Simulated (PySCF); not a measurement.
# Atomic calculation, with input and output: P

- system: P, configuration 1s2 2s2 2p6 3s2 3p3, multiplicity 4.
- method: unrestricted PBE0, aug-cc-pV(D+d)Z, non-relativistic, point nucleus (PySCF)

**Input file**
```python
from pyscf import gto, scf, dft, mp, cc
import basis_set_exchange as bse
mol = gto.M(atom="P 0 0 0", charge=0, spin=3, symmetry="D2h",
            basis=gto.basis.parse(bse.get_basis("aug-cc-pV(D+d)Z", elements=["P"], fmt="nwchem")))
mf = dft.UKS(mol, xc="PBE0")
mf.irrep_nelec = {'Ag': (3, 3), 'B1u': (2, 1), 'B2u': (2, 1), 'B3u': (2, 1)}
mf.kernel()
```

The script is an equivalent of what the driver set up; the driver started from orbitals of its own, so the log can be shorter than this script's would be, and it computed the properties (radii, ⟨L²⟩, response) afterwards. It held the occupations shell by shell, which the script's counts by irreducible representation don't always enforce.

**Log (extracts)**
```
damping factor = 0
level_shift factor = 0
DIIS = <class 'pyscf.scf.diis.CDIIS'>
diis_start_cycle = 1
diis_space = 10
diis_damp = 0
SCF conv_tol = 1e-09
SCF conv_tol_grad = None
number electrons alpha = 9  beta = 6
XC functionals = PBE0
    C. Adamo and V. Barone.,  J. Chem. Phys. 110, 6158 (1999)
    M. Ernzerhof and G. E. Scuseria.,  J. Chem. Phys. 110, 5029 (1999)
cycle= 1 E= -341.133730382105  delta_E= -0.00171  |g|= 0.00431  |ddm|= 0.227
cycle= 2 E= -341.133751368718  delta_E= -2.1e-05  |g|= 0.0015  |ddm|= 0.0286
cycle= 3 E= -341.133753143468  delta_E= -1.77e-06  |g|= 0.000204  |ddm|= 0.00979
cycle= 4 E= -341.133753172364  delta_E= -2.89e-08  |g|= 2.07e-05  |ddm|= 0.000724
cycle= 5 E= -341.133753173007  delta_E= -6.43e-10  |g|= 8.5e-07  |ddm|= 0.000166
converged SCF energy = -341.133753173007  <S^2> = 3.750247  2S+1 = 4.0001235
```

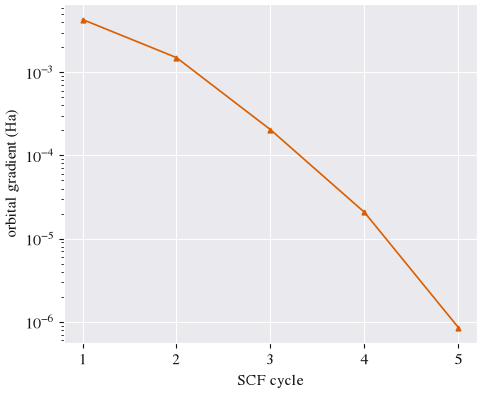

**Figure 1.** Convergence: orbital gradient against the SCF cycle. The residual falls at every step. It goes from 0.0043 to 8.5×10⁻⁷ in 5 steps.

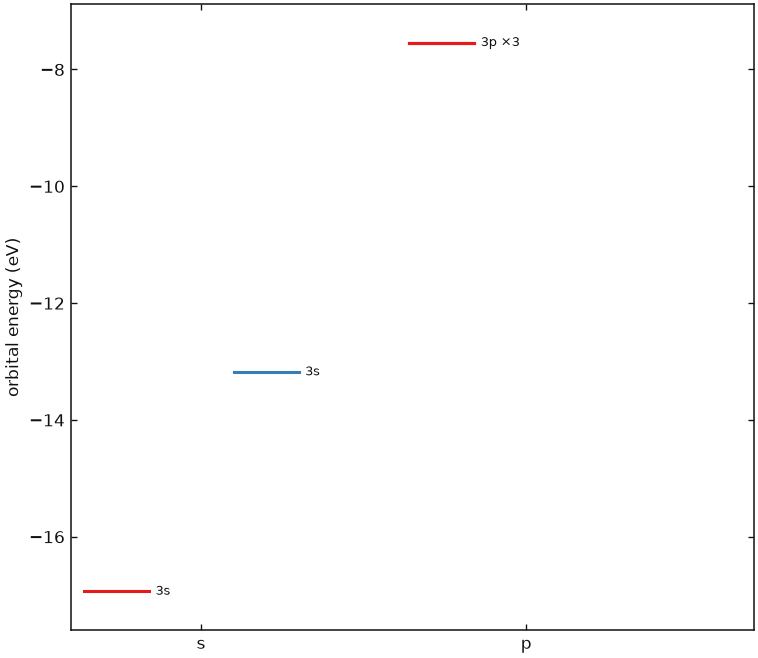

**Figure 2.** Orbital energies of the mean field, from the top down to −16.9 eV, by angular momentum, α spin at the left of each column and β at the right; ×n counts the orbitals under one label. The highest filled orbital is 3p α at −7.54 eV, the lowest empty one p β at −2.69 eV.

**Results in brief**

- outcome: converged
- total energy: −341.133753 hartree
- kinetic energy: 340.468599 hartree
- ⟨S²⟩: 3.750
- SCF iterations: 5
- hardware: 1 CPU thread, shared host
